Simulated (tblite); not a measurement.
# Run report: C2H2F3, frequency calculation

C2H2F3, multiplicity 2, computed with GFN2-xTB, U-SCC (tblite 0.8.0).

The geometry was optimised with GFN2-xTB.

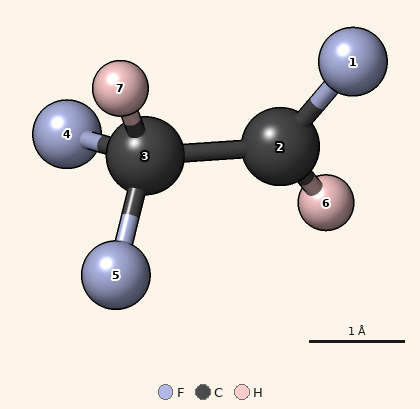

The input geometry (ball-and-stick view, seen at a tilt; atoms are numbered from 1 in the order of the input).

### Input file (run.py)
```python
import json
import numpy as np
from tblite.interface import Calculator
from tblite.interface import symbols_to_numbers
from ase.data import atomic_masses

symbols = list(map(str, np.loadtxt("input.xyz", skiprows=2, usecols=0, dtype=str, ndmin=1)))
numbers = np.array(symbols_to_numbers(symbols))
positions = np.loadtxt("input.xyz", skiprows=2, usecols=(1, 2, 3), ndmin=2) / 0.5291772

calc = Calculator("GFN2-xTB", numbers, positions, charge=0, uhf=1)
calc.set("verbosity", 0)
calc.set("accuracy", 0.01)
calc.add("spin-polarization", 1.0)
wfn = calc.singlepoint()
h = 0.005  # bohr
n = positions.size
H, D = np.zeros((n, n)), np.zeros((n, 3))
for a in range(n):
    g, d = [], []
    for sign in (1, -1):
        x = positions.ravel().copy()
        x[a] += sign * h
        calc.update(x.reshape(-1, 3))
        y = calc.singlepoint()
        g.append(y.get('gradient').ravel())
        d.append(y.get('dipole'))
    H[a], D[a] = (g[0] - g[1]) / (2 * h), (d[0] - d[1]) / (2 * h)
mass = np.repeat(atomic_masses[numbers], 3)
H = (H + H.T) / 2 / np.sqrt(np.outer(mass, mass))
# project out translations and rotations
com = positions - atomic_masses[numbers] @ positions / atomic_masses[numbers].sum()
T = [np.tile(v, len(numbers)) for v in np.eye(3)] + [np.cross(com, v).ravel() for v in np.eye(3)]
U, sv, _ = np.linalg.svd((np.array(T) * np.sqrt(mass)).T)
Q = U[:, (sv > 1e-3 * sv.max()).sum():]
w, V = np.linalg.eigh(Q.T @ H @ Q)
freq = np.sign(w) * np.sqrt(np.abs(w)) * 5140.487
inten = (((Q @ V).T / np.sqrt(mass)) @ D) ** 2
inten = inten.sum(axis=1) * 974.88
print(f"E = {wfn.get('energy'):.8f} Eh, max gradient {np.abs(wfn.get('gradient')).max():.2e} Eh/bohr")
print("mode   frequency/cm^-1   IR/(km/mol)")
for i, (v, s) in enumerate(zip(freq, inten), 1):
    print(f"{i:4d} {v:14.2f} {s:14.3f}")
zpe = freq[freq > 0].sum() / 2 / 219474.63
print(f"imaginary modes: {(freq < -10).sum()}, zero-point energy {zpe:.6f} Eh = {zpe * 2625.4996:.4f} kJ/mol")
out = {k: np.asarray(wfn.get(k)).tolist() for k in ("energy", "gradient", "charges", "dipole", "orbital-energies", "orbital-occupations")}
out.update(symbols=symbols, positions=(positions * 0.529177210903).tolist(), frequencies=freq.tolist(), intensities=inten.tolist(), zpe=zpe)
json.dump(out, open("results.json", "w"))
```

### File input.xyz
```
7

F     -1.598128    -1.000632     0.244049
C     -0.860080     0.053701    -0.097959
C      0.606067    -0.040593     0.070788
F      1.252863     0.157134    -1.111235
F      1.072167     0.938554     0.894481
H     -1.392515     0.905699    -0.478273
H      0.919636    -1.013873     0.478159
```

Launch command:
```bash
python run.py
```

### Log
```
E = -19.41744443 Eh, max gradient 2.69e-05 Eh/bohr
mode   frequency/cm^-1   IR/(km/mol)
   1          52.75          8.916
   2         207.18         22.908
   3         316.66         27.890
   4         413.23         21.834
   5         423.04         10.661
   6         561.52          7.003
   7         955.16        205.757
   8        1016.43         79.923
   9        1059.36         79.071
  10        1131.66         44.648
  11        1207.17         40.359
  12        1225.98          4.948
  13        1353.24         20.809
  14        2902.69         13.786
  15        3139.01          1.273
imaginary modes: 0, zero-point energy 0.036371 Eh = 95.4923 kJ/mol
```

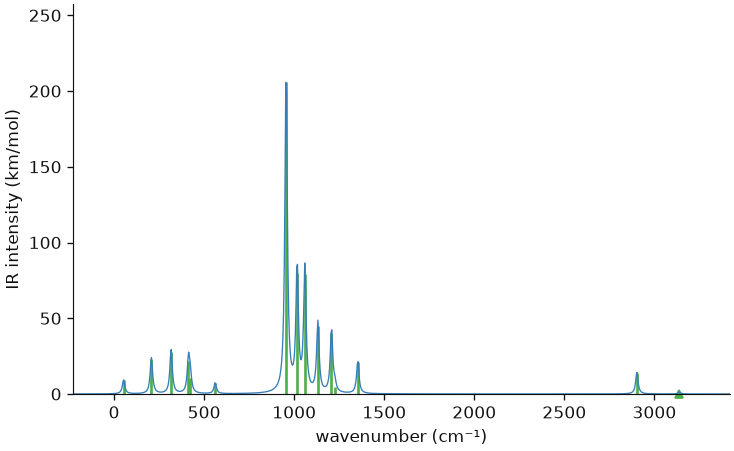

Harmonic infrared spectrum, unscaled: sticks (degenerate modes added up, dark ones marked on the axis) with a Lorentzian envelope of 16 cm⁻¹ full width, scaled to the tallest stick. 15 modes from 53 to 3139 cm⁻¹, none imaginary. The strongest line is at 955 cm⁻¹ (206 km/mol). All modes, in cm⁻¹ (km/mol): 53 (8.9), 207 (23), 317 (28), 413 (22), 423 (10.7), 562 (7.0), 955 (206), 1016 (80), 1059 (79), 1132 (45), 1207 (40), 1226 (4.9), 1353 (21), 2903 (13.8), 3139 (1.3).

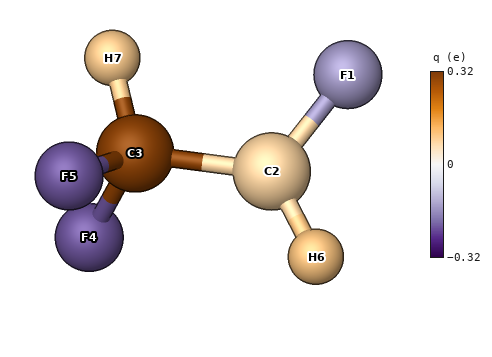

Mulliken charges, as the colour of each atom (ball-and-stick view, seen at a tilt; atoms are numbered from 1 in the order of the input). By element: F −0.21 to −0.15, C +0.08 to +0.30 and H +0.09 to +0.10 e.

### Summary

| quantity | value |
| --- | --- |
| outcome | converged |
| total energy | −19.417444 hartree |
| basis functions | 22 |
| largest force | 0.001 eV/Å |
| zero-point energy | 0.036371 hartree |
| dipole moment | 1.28 D |
| wavenumbers, lowest and highest | 53 and 3139 cm⁻¹ |
| hardware | 1 thread of Intel Xeon @ 2.70GHz, 189 GiB of memory available, shared host |
| peak memory | 0.067 GiB |

Run time: the tblite run behind this (7 atoms in its input) took 0.41 s of wall time on one thread of Intel Xeon at 2.7 GHz. The machine was shared, so the time is rough.
